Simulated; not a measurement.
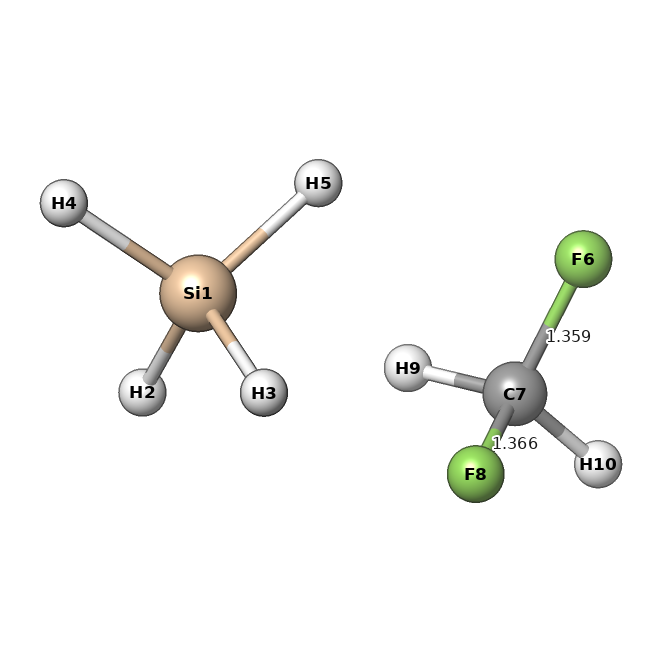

The numbers beside the sticks are distances in Å. Sticks don't show bond order. The computed structure is the end point of a PBE-D4/def2-SVP optimisation. No frequency run is at hand to confirm it as a minimum.

### Assign a bond order to each marked bond.

F6–C7 single; C7–F8 single.

### Write the SMILES.

FCF.[SiH4]

Timing: the calculation behind this (10 atoms in its input) took 22 s of wall time on 4 threads of Arm Neoverse N1. The host was shared, so the time is rough. The program was a development build.
